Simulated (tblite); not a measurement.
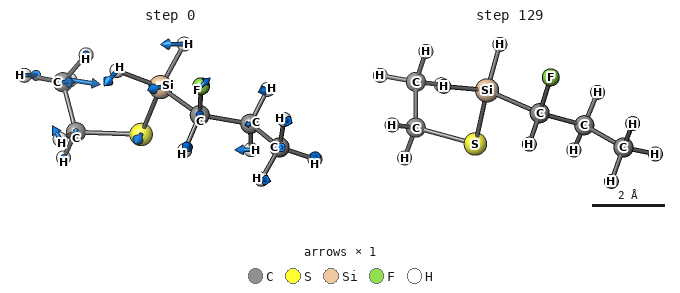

The structure of C₅H₁₃FSSi before (left) and after (right) a relaxation, at one scale. The blue arrows give the displacements, at their true length.

A ball-and-stick model, seen at a tilt.

These are results of tblite 0.8.0, GFN2-xTB geometry optimisation, gas phase, not measurements. 

### What changed between the two?

Over 129 geometry steps the energy falls by 0.505 eV. The atom that moves furthest after the best rigid fit is an H atom (0.99 Å). By element the largest moves are H 0.99 Å, S 0.61 Å, Si 0.58 Å, C 0.44 Å, F 0.37 Å. Among the contacts that change: C–Si 1.842 → 1.912 Å, C–H 1.132 → 1.088 Å, C–H 1.108 → 1.092 Å, H–Si 1.478 → 1.462 Å. Bond angles that change, for instance: S–Si–C 113.3° → 105.5°, C–S–Si 106.8° → 101.3°, S–C–H 110.0° → 104.6°. Groups turn about S–Si by about 35°, C–C by about 20°, C–Si by about 20°.

Cost: the GFN2-xTB geometry optimisation behind this (21 atoms in its input) took 2 s (wall time) on one thread of Arm Neoverse N1, with a peak memory of 0.18 GiB. The host was shared, so the time is rough.
